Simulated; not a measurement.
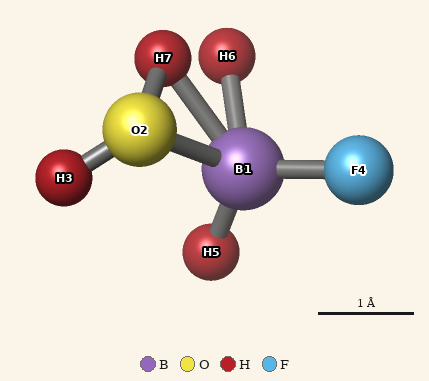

The starting structure (ball-and-stick view, seen at a tilt; atoms are numbered from 1 in the order of the input). Bond lengths as drawn: B–F 1.33 Å, B–H 1.19 to 1.44 Å, B–O 1.55 Å and H–O 0.95 to 1.22 Å.

## Molecular dynamics, with input and output: BH₄OF (part 1 of 3)

BH₄OF, computed with RHF/6-31G*.

It belongs to a series of runs on one base structure; here: dynamics from the highest image of the converged band. Figures and captions count atoms from 1; the log counts them from 0 in places.

### Input file
```yaml
crystal:
  periodic: [false, false, false]
  atoms:
    - { symbol: B, position_ang: [-0.007904, 0.165628, 0.119576] }
    - { symbol: O, position_ang: [0.03376, 0.055327, 1.666805] }
    - { symbol: H, position_ang: [-0.791573, -0.240594, 2.033912] }
    - { symbol: F, position_ang: [1.124087, -0.262027, -0.439886] }
    - { symbol: H, position_ang: [-1.057648, -0.139203, -0.348834] }
    - { symbol: H, position_ang: [0.022247, 1.53766, 0.202846] }
    - { symbol: H, position_ang: [0.001332, 1.164009, 1.156182] }
basis:
  gaussian: { orbitals: "6-31G*" }
hamiltonian:
  xc: hf
md:
  timestep: 0.5
  n_steps: 200
  ensemble: nve
  temperature: 100.0
  initial_velocities: maxwell_boltzmann
  seed: 11383
```

Launched with:
```bash
dft run input.yaml --threads 1 --pin off --max-ram 2048MiB --backend cpu --events-out ev --progress --plain --runs-dir out
```

### What the program printed
```
Engine: dft, aarch64-unknown-linux-gnu
Functional definition: HF
  exchange = exact_x
  correlation = 0
572 factors; integrals over basis functions are off by at most 5.7e-4 eV
mean field evaluation 1: about -5474.7934 eV, gradient 3.4e1 eV
mean field evaluation 2: about -5474.7939 eV, gradient 3.4e1 eV
mean field evaluation 4: about -5476.9866 eV, gradient 2.5e0 eV
mean field evaluation 8: about -5477.0061 eV, gradient 4.5e-2 eV
mean field -5477.00609177 eV, -201.2762614245 hartree, gradient 3.1e-5 eV, S^2 0.000000; 0 other end points of the search recorded, 0 dependent functions left out
the calculation of the forces begins
reference -5477.00609177 eV, -201.2762614245 hartree; 13, 13 occupied and 40, 40 virtual orbitals, 572 factors
md step     0: t =     0.00 fs  T =   100.0 K  F+E_penalty+E_count = -5477.00609177 eV  E_kin = 0.064630 eV  conserved = -5476.94146177 eV  (25 SCF iters)
these checks for a lower state are left out or cut short: starts, cluster_reference, orbital_swaps, neighbouring_geometries, increment
572 factors; integrals over basis functions are off by at most 5.6e-4 eV
mean field -5477.00416818 eV, -201.2761907340 hartree, gradient 4.8e-5 eV, S^2 0.000000; 0 other end points of the search recorded, 0 dependent functions left out
the calculation of the forces begins
reference -5477.00416818 eV, -201.2761907340 hartree; 13, 13 occupied and 40, 40 virtual orbitals, 572 factors
md step     1: t =     0.50 fs  T =    97.1 K  F+E_penalty+E_count = -5477.00416818 eV  E_kin = 0.062756 eV  conserved = -5476.94141241 eV  (23 SCF iters)
[... from here on the SCF iterations and repeated set-up lines of each step are left out, up to the last step ...]
md step     2: t =     1.00 fs  T =    89.3 K  F+E_penalty+E_count = -5476.99903236 eV  E_kin = 0.057731 eV  conserved = -5476.94130117 eV  (23 SCF iters)
md step     3: t =     1.50 fs  T =    79.2 K  F+E_penalty+E_count = -5476.99237895 eV  E_kin = 0.051200 eV  conserved = -5476.94117850 eV  (23 SCF iters)
md step     4: t =     2.00 fs  T =    69.6 K  F+E_penalty+E_count = -5476.98609092 eV  E_kin = 0.044994 eV  conserved = -5476.94109732 eV  (23 SCF iters)
md step     5: t =     2.50 fs  T =    62.4 K  F+E_penalty+E_count = -5476.98143244 eV  E_kin = 0.040350 eV  conserved = -5476.94108206 eV  (24 SCF iters)
md step     6: t =     3.00 fs  T =    58.1 K  F+E_penalty+E_count = -5476.97867014 eV  E_kin = 0.037553 eV  conserved = -5476.94111751 eV  (24 SCF iters)
md step     7: t =     3.50 fs  T =    55.9 K  F+E_penalty+E_count = -5476.97728968 eV  E_kin = 0.036124 eV  conserved = -5476.94116584 eV  (23 SCF iters)
md step     8: t =     4.00 fs  T =    54.7 K  F+E_penalty+E_count = -5476.97656103 eV  E_kin = 0.035366 eV  conserved = -5476.94119542 eV  (24 SCF iters)
md step     9: t =     4.50 fs  T =    53.9 K  F+E_penalty+E_count = -5476.97602543 eV  E_kin = 0.034827 eV  conserved = -5476.94119799 eV  (24 SCF iters)
md step    10: t =     5.00 fs  T =    53.3 K  F+E_penalty+E_count = -5476.97563618 eV  E_kin = 0.034450 eV  conserved = -5476.94118588 eV  (24 SCF iters)
md step    11: t =     5.50 fs  T =    53.2 K  F+E_penalty+E_count = -5476.97557926 eV  E_kin = 0.034401 eV  conserved = -5476.94117812 eV  (25 SCF iters)
md step    12: t =     6.00 fs  T =    53.8 K  F+E_penalty+E_count = -5476.97598500 eV  E_kin = 0.034799 eV  conserved = -5476.94118573 eV  (24 SCF iters)
md step    13: t =     6.50 fs  T =    55.0 K  F+E_penalty+E_count = -5476.97675504 eV  E_kin = 0.035551 eV  conserved = -5476.94120441 eV  (24 SCF iters)
md step    14: t =     7.00 fs  T =    56.3 K  F+E_penalty+E_count = -5476.97762710 eV  E_kin = 0.036412 eV  conserved = -5476.94121486 eV  (23 SCF iters)
md step    15: t =     7.50 fs  T =    57.7 K  F+E_penalty+E_count = -5476.97847507 eV  E_kin = 0.037285 eV  conserved = -5476.94119023 eV  (23 SCF iters)
md step    16: t =     8.00 fs  T =    59.8 K  F+E_penalty+E_count = -5476.97972862 eV  E_kin = 0.038620 eV  conserved = -5476.94110821 eV  (23 SCF iters)
md step    17: t =     8.50 fs  T =    64.6 K  F+E_penalty+E_count = -5476.98271661 eV  E_kin = 0.041751 eV  conserved = -5476.94096536 eV  (23 SCF iters)
md step    18: t =     9.00 fs  T =    75.7 K  F+E_penalty+E_count = -5476.98971497 eV  E_kin = 0.048929 eV  conserved = -5476.94078596 eV  (23 SCF iters)
md step    19: t =     9.50 fs  T =    97.4 K  F+E_penalty+E_count = -5477.00357407 eV  E_kin = 0.062958 eV  conserved = -5476.94061566 eV  (23 SCF iters)
md step    20: t =    10.00 fs  T =   133.9 K  F+E_penalty+E_count = -5477.02702949 eV  E_kin = 0.086529 eV  conserved = -5476.94050090 eV  (22 SCF iters)
md step    21: t =    10.50 fs  T =   188.1 K  F+E_penalty+E_count = -5477.06202839 eV  E_kin = 0.121562 eV  conserved = -5476.94046647 eV  (26 SCF iters)
md step    22: t =    11.00 fs  T =   261.3 K  F+E_penalty+E_count = -5477.10940398 eV  E_kin = 0.168886 eV  conserved = -5476.94051775 eV  (21 SCF iters)
md step    23: t =    11.50 fs  T =   353.1 K  F+E_penalty+E_count = -5477.16887625 eV  E_kin = 0.228205 eV  conserved = -5476.94067094 eV  (22 SCF iters)
md step    24: t =    12.00 fs  T =   461.1 K  F+E_penalty+E_count = -5477.23896009 eV  E_kin = 0.297985 eV  conserved = -5476.94097464 eV  (22 SCF iters)
md step    25: t =    12.50 fs  T =   580.3 K  F+E_penalty+E_count = -5477.31650591 eV  E_kin = 0.375049 eV  conserved = -5476.94145711 eV  (22 SCF iters)
md step    26: t =    13.00 fs  T =   703.5 K  F+E_penalty+E_count = -5477.39666107 eV  E_kin = 0.454694 eV  conserved = -5476.94196688 eV  (22 SCF iters)
md step    27: t =    13.50 fs  T =   825.2 K  F+E_penalty+E_count = -5477.47540327 eV  E_kin = 0.533354 eV  conserved = -5476.94204904 eV  (22 SCF iters)
md step    28: t =    14.00 fs  T =   950.9 K  F+E_penalty+E_count = -5477.55583015 eV  E_kin = 0.614558 eV  conserved = -5476.94127239 eV  (22 SCF iters)
md step    29: t =    14.50 fs  T =  1102.7 K  F+E_penalty+E_count = -5477.65281617 eV  E_kin = 0.712692 eV  conserved = -5476.94012376 eV  (22 SCF iters)
md step    30: t =    15.00 fs  T =  1306.2 K  F+E_penalty+E_count = -5477.78427956 eV  E_kin = 0.844209 eV  conserved = -5476.94007045 eV  (22 SCF iters)
md step    31: t =    15.50 fs  T =  1561.0 K  F+E_penalty+E_count = -5477.95050315 eV  E_kin = 1.008876 eV  conserved = -5476.94162695 eV  (22 SCF iters)
md step    32: t =    16.00 fs  T =  1832.6 K  F+E_penalty+E_count = -5478.12776278 eV  E_kin = 1.184386 eV  conserved = -5476.94337653 eV  (22 SCF iters)
md step    33: t =    16.50 fs  T =  2080.4 K  F+E_penalty+E_count = -5478.28844685 eV  E_kin = 1.344535 eV  conserved = -5476.94391176 eV  (22 SCF iters)
md step    34: t =    17.00 fs  T =  2288.2 K  F+E_penalty+E_count = -5478.42211789 eV  E_kin = 1.478877 eV  conserved = -5476.94324068 eV  (22 SCF iters)
md step    35: t =    17.50 fs  T =  2467.6 K  F+E_penalty+E_count = -5478.53696811 eV  E_kin = 1.594813 eV  conserved = -5476.94215550 eV  (22 SCF iters)
md step    36: t =    18.00 fs  T =  2641.6 K  F+E_penalty+E_count = -5478.64863997 eV  E_kin = 1.707288 eV  conserved = -5476.94135181 eV  (22 SCF iters)
md step    37: t =    18.50 fs  T =  2828.6 K  F+E_penalty+E_count = -5478.76928259 eV  E_kin = 1.828107 eV  conserved = -5476.94117561 eV  (22 SCF iters)
md step    38: t =    19.00 fs  T =  3032.5 K  F+E_penalty+E_count = -5478.90161750 eV  E_kin = 1.959916 eV  conserved = -5476.94170140 eV  (22 SCF iters)
md step    39: t =    19.50 fs  T =  3241.1 K  F+E_penalty+E_count = -5479.03749798 eV  E_kin = 2.094700 eV  conserved = -5476.94279786 eV  (22 SCF iters)
md step    40: t =    20.00 fs  T =  3429.0 K  F+E_penalty+E_count = -5479.16018785 eV  E_kin = 2.216130 eV  conserved = -5476.94405745 eV  (22 SCF iters)
md step    41: t =    20.50 fs  T =  3568.9 K  F+E_penalty+E_count = -5479.25127113 eV  E_kin = 2.306573 eV  conserved = -5476.94469772 eV  (22 SCF iters)
md step    42: t =    21.00 fs  T =  3649.9 K  F+E_penalty+E_count = -5479.30283314 eV  E_kin = 2.358922 eV  conserved = -5476.94391134 eV  (22 SCF iters)
md step    43: t =    21.50 fs  T =  3692.4 K  F+E_penalty+E_count = -5479.32841523 eV  E_kin = 2.386377 eV  conserved = -5476.94203779 eV  (22 SCF iters)
md step    44: t =    22.00 fs  T =  3736.8 K  F+E_penalty+E_count = -5479.35617287 eV  E_kin = 2.415114 eV  conserved = -5476.94105885 eV  (22 SCF iters)
md step    45: t =    22.50 fs  T =  3803.4 K  F+E_penalty+E_count = -5479.40034673 eV  E_kin = 2.458136 eV  conserved = -5476.94221077 eV  (25 SCF iters)
md step    46: t =    23.00 fs  T =  3868.8 K  F+E_penalty+E_count = -5479.44446007 eV  E_kin = 2.500431 eV  conserved = -5476.94402900 eV  (23 SCF iters)
md step    47: t =    23.50 fs  T =  3894.0 K  F+E_penalty+E_count = -5479.46132450 eV  E_kin = 2.516709 eV  conserved = -5476.94461507 eV  (22 SCF iters)
md step    48: t =    24.00 fs  T =  3863.4 K  F+E_penalty+E_count = -5479.44067334 eV  E_kin = 2.496896 eV  conserved = -5476.94377688 eV  (22 SCF iters)
md step    49: t =    24.50 fs  T =  3793.2 K  F+E_penalty+E_count = -5479.39389883 eV  E_kin = 2.451549 eV  conserved = -5476.94234933 eV  (23 SCF iters)
md step    50: t =    25.00 fs  T =  3715.6 K  F+E_penalty+E_count = -5479.34247855 eV  E_kin = 2.401388 eV  conserved = -5476.94109050 eV  (23 SCF iters)
md step    51: t =    25.50 fs  T =  3660.2 K  F+E_penalty+E_count = -5479.30600790 eV  E_kin = 2.365595 eV  conserved = -5476.94041337 eV  (23 SCF iters)
md step    52: t =    26.00 fs  T =  3643.5 K  F+E_penalty+E_count = -5479.29523026 eV  E_kin = 2.354776 eV  conserved = -5476.94045462 eV  (22 SCF iters)
md step    53: t =    26.50 fs  T =  3664.2 K  F+E_penalty+E_count = -5479.30934343 eV  E_kin = 2.368142 eV  conserved = -5476.94120157 eV  (22 SCF iters)
md step    54: t =    27.00 fs  T =  3704.5 K  F+E_penalty+E_count = -5479.33656116 eV  E_kin = 2.394189 eV  conserved = -5476.94237247 eV  (22 SCF iters)
md step    55: t =    27.50 fs  T =  3737.9 K  F+E_penalty+E_count = -5479.35913472 eV  E_kin = 2.415837 eV  conserved = -5476.94329819 eV  (22 SCF iters)
md step    56: t =    28.00 fs  T =  3746.0 K  F+E_penalty+E_count = -5479.36411723 eV  E_kin = 2.421030 eV  conserved = -5476.94308714 eV  (22 SCF iters)
md step    57: t =    28.50 fs  T =  3736.1 K  F+E_penalty+E_count = -5479.35622291 eV  E_kin = 2.414670 eV  conserved = -5476.94155310 eV  (22 SCF iters)
md step    58: t =    29.00 fs  T =  3742.3 K  F+E_penalty+E_count = -5479.35883217 eV  E_kin = 2.418655 eV  conserved = -5476.94017678 eV  (23 SCF iters)
md step    59: t =    29.50 fs  T =  3792.5 K  F+E_penalty+E_count = -5479.39183414 eV  E_kin = 2.451122 eV  conserved = -5476.94071229 eV  (22 SCF iters)
md step    60: t =    30.00 fs  T =  3875.7 K  F+E_penalty+E_count = -5479.44744089 eV  E_kin = 2.504871 eV  conserved = -5476.94256980 eV  (22 SCF iters)
md step    61: t =    30.50 fs  T =  3952.3 K  F+E_penalty+E_count = -5479.49813064 eV  E_kin = 2.554381 eV  conserved = -5476.94374970 eV  (22 SCF iters)
md step    62: t =    31.00 fs  T =  3993.9 K  F+E_penalty+E_count = -5479.52476970 eV  E_kin = 2.581250 eV  conserved = -5476.94351925 eV  (22 SCF iters)
md step    63: t =    31.50 fs  T =  4002.1 K  F+E_penalty+E_count = -5479.52901985 eV  E_kin = 2.586546 eV  conserved = -5476.94247390 eV  (22 SCF iters)
md step    64: t =    32.00 fs  T =  3998.7 K  F+E_penalty+E_count = -5479.52578712 eV  E_kin = 2.584384 eV  conserved = -5476.94140316 eV  (22 SCF iters)
md step    65: t =    32.50 fs  T =  4008.2 K  F+E_penalty+E_count = -5479.53124526 eV  E_kin = 2.590487 eV  conserved = -5476.94075871 eV  (22 SCF iters)
md step    66: t =    33.00 fs  T =  4045.4 K  F+E_penalty+E_count = -5479.55523798 eV  E_kin = 2.614521 eV  conserved = -5476.94071670 eV  (22 SCF iters)
md step    67: t =    33.50 fs  T =  4110.8 K  F+E_penalty+E_count = -5479.59809572 eV  E_kin = 2.656789 eV  conserved = -5476.94130649 eV  (22 SCF iters)
md step    68: t =    34.00 fs  T =  4189.8 K  F+E_penalty+E_count = -5479.65026060 eV  E_kin = 2.707873 eV  conserved = -5476.94238767 eV  (25 SCF iters)
md step    69: t =    34.50 fs  T =  4257.4 K  F+E_penalty+E_count = -5479.69504634 eV  E_kin = 2.751555 eV  conserved = -5476.94349156 eV  (22 SCF iters)
md step    70: t =    35.00 fs  T =  4290.2 K  F+E_penalty+E_count = -5479.71653264 eV  E_kin = 2.772751 eV  conserved = -5476.94378139 eV  (22 SCF iters)
md step    71: t =    35.50 fs  T =  4285.2 K  F+E_penalty+E_count = -5479.71215931 eV  E_kin = 2.769501 eV  conserved = -5476.94265850 eV  (22 SCF iters)
md step    72: t =    36.00 fs  T =  4269.2 K  F+E_penalty+E_count = -5479.70012140 eV  E_kin = 2.759163 eV  conserved = -5476.94095792 eV  (23 SCF iters)
md step    73: t =    36.50 fs  T =  4278.3 K  F+E_penalty+E_count = -5479.70574733 eV  E_kin = 2.765084 eV  conserved = -5476.94066360 eV  (23 SCF iters)
md step    74: t =    37.00 fs  T =  4319.0 K  F+E_penalty+E_count = -5479.73358358 eV  E_kin = 2.791385 eV  conserved = -5476.94219864 eV  (23 SCF iters)
md step    75: t =    37.50 fs  T =  4359.9 K  F+E_penalty+E_count = -5479.76158925 eV  E_kin = 2.817827 eV  conserved = -5476.94376234 eV  (22 SCF iters)
md step    76: t =    38.00 fs  T =  4366.3 K  F+E_penalty+E_count = -5479.76593371 eV  E_kin = 2.821935 eV  conserved = -5476.94399901 eV  (22 SCF iters)
md step    77: t =    38.50 fs  T =  4329.7 K  F+E_penalty+E_count = -5479.74147418 eV  E_kin = 2.798314 eV  conserved = -5476.94316024 eV  (22 SCF iters)
md step    78: t =    39.00 fs  T =  4266.9 K  F+E_penalty+E_count = -5479.69975653 eV  E_kin = 2.757679 eV  conserved = -5476.94207782 eV  (23 SCF iters)
md step    79: t =    39.50 fs  T =  4201.8 K  F+E_penalty+E_count = -5479.65697429 eV  E_kin = 2.715653 eV  conserved = -5476.94132096 eV  (23 SCF iters)
md step    80: t =    40.00 fs  T =  4152.3 K  F+E_penalty+E_count = -5479.62472969 eV  E_kin = 2.683622 eV  conserved = -5476.94110758 eV  (23 SCF iters)
md step    81: t =    40.50 fs  T =  4122.9 K  F+E_penalty+E_count = -5479.60607503 eV  E_kin = 2.664614 eV  conserved = -5476.94146076 eV  (23 SCF iters)
md step    82: t =    41.00 fs  T =  4104.5 K  F+E_penalty+E_count = -5479.59500518 eV  E_kin = 2.652729 eV  conserved = -5476.94227641 eV  (22 SCF iters)
md step    83: t =    41.50 fs  T =  4077.4 K  F+E_penalty+E_count = -5479.57846656 eV  E_kin = 2.635237 eV  conserved = -5476.94322970 eV  (22 SCF iters)
md step    84: t =    42.00 fs  T =  4020.5 K  F+E_penalty+E_count = -5479.54209038 eV  E_kin = 2.598442 eV  conserved = -5476.94364870 eV  (22 SCF iters)
md step    85: t =    42.50 fs  T =  3927.0 K  F+E_penalty+E_count = -5479.48078423 eV  E_kin = 2.537990 eV  conserved = -5476.94279426 eV  (22 SCF iters)
md step    86: t =    43.00 fs  T =  3818.5 K  F+E_penalty+E_count = -5479.40881782 eV  E_kin = 2.467897 eV  conserved = -5476.94092085 eV  (22 SCF iters)
md step    87: t =    43.50 fs  T =  3735.8 K  F+E_penalty+E_count = -5479.35430615 eV  E_kin = 2.414476 eV  conserved = -5476.93982975 eV  (23 SCF iters)
md step    88: t =    44.00 fs  T =  3701.6 K  F+E_penalty+E_count = -5479.33310465 eV  E_kin = 2.392320 eV  conserved = -5476.94078433 eV  (23 SCF iters)
md step    89: t =    44.50 fs  T =  3696.5 K  F+E_penalty+E_count = -5479.33159207 eV  E_kin = 2.389065 eV  conserved = -5476.94252716 eV  (22 SCF iters)
md step    90: t =    45.00 fs  T =  3683.4 K  F+E_penalty+E_count = -5479.32382160 eV  E_kin = 2.380607 eV  conserved = -5476.94321496 eV  (22 SCF iters)
md step    91: t =    45.50 fs  T =  3644.7 K  F+E_penalty+E_count = -5479.29812897 eV  E_kin = 2.355548 eV  conserved = -5476.94258118 eV  (25 SCF iters)
md step    92: t =    46.00 fs  T =  3591.7 K  F+E_penalty+E_count = -5479.26276740 eV  E_kin = 2.321348 eV  conserved = -5476.94141971 eV  (22 SCF iters)
md step    93: t =    46.50 fs  T =  3550.3 K  F+E_penalty+E_count = -5479.23502272 eV  E_kin = 2.294547 eV  conserved = -5476.94047581 eV  (23 SCF iters)
md step    94: t =    47.00 fs  T =  3542.4 K  F+E_penalty+E_count = -5479.22954909 eV  E_kin = 2.289436 eV  conserved = -5476.94011340 eV  (23 SCF iters)
md step    95: t =    47.50 fs  T =  3576.7 K  F+E_penalty+E_count = -5479.25206676 eV  E_kin = 2.311641 eV  conserved = -5476.94042543 eV  (23 SCF iters)
md step    96: t =    48.00 fs  T =  3645.7 K  F+E_penalty+E_count = -5479.29755882 eV  E_kin = 2.356218 eV  conserved = -5476.94134090 eV  (23 SCF iters)
md step    97: t =    48.50 fs  T =  3727.3 K  F+E_penalty+E_count = -5479.35155722 eV  E_kin = 2.408971 eV  conserved = -5476.94258646 eV  (22 SCF iters)
md step    98: t =    49.00 fs  T =  3793.0 K  F+E_penalty+E_count = -5479.39499975 eV  E_kin = 2.451441 eV  conserved = -5476.94355896 eV  (22 SCF iters)
md step    99: t =    49.50 fs  T =  3822.7 K  F+E_penalty+E_count = -5479.41404943 eV  E_kin = 2.470627 eV  conserved = -5476.94342213 eV  (22 SCF iters)
md step   100: t =    50.00 fs  T =  3822.3 K  F+E_penalty+E_count = -5479.41226986 eV  E_kin = 2.470339 eV  conserved = -5476.94193114 eV  (22 SCF iters)
md step   101: t =    50.50 fs  T =  3824.9 K  F+E_penalty+E_count = -5479.41252461 eV  E_kin = 2.472065 eV  conserved = -5476.94046008 eV  (23 SCF iters)
md step   102: t =    51.00 fs  T =  3860.8 K  F+E_penalty+E_count = -5479.43611975 eV  E_kin = 2.495246 eV  conserved = -5476.94087346 eV  (22 SCF iters)
md step   103: t =    51.50 fs  T =  3921.1 K  F+E_penalty+E_count = -5479.47701677 eV  E_kin = 2.534218 eV  conserved = -5476.94279910 eV  (22 SCF iters)
md step   104: t =    52.00 fs  T =  3965.2 K  F+E_penalty+E_count = -5479.50691700 eV  E_kin = 2.562729 eV  conserved = -5476.94418811 eV  (21 SCF iters)
md step   105: t =    52.50 fs  T =  3961.0 K  F+E_penalty+E_count = -5479.50404749 eV  E_kin = 2.559968 eV  conserved = -5476.94407978 eV  (21 SCF iters)
md step   106: t =    53.00 fs  T =  3907.7 K  F+E_penalty+E_count = -5479.46855370 eV  E_kin = 2.525558 eV  conserved = -5476.94299619 eV  (21 SCF iters)
md step   107: t =    53.50 fs  T =  3828.7 K  F+E_penalty+E_count = -5479.41623990 eV  E_kin = 2.474465 eV  conserved = -5476.94177536 eV  (22 SCF iters)
md step   108: t =    54.00 fs  T =  3752.2 K  F+E_penalty+E_count = -5479.36596363 eV  E_kin = 2.425020 eV  conserved = -5476.94094383 eV  (23 SCF iters)
md step   109: t =    54.50 fs  T =  3698.2 K  F+E_penalty+E_count = -5479.33087623 eV  E_kin = 2.390156 eV  conserved = -5476.94072066 eV  (23 SCF iters)
```

The run behind this (7 atoms in its input) needed 2.2 min on one thread of Arm Neoverse N1, with a peak memory of 0.083 GiB. The host was shared with other jobs. The program was a development build.
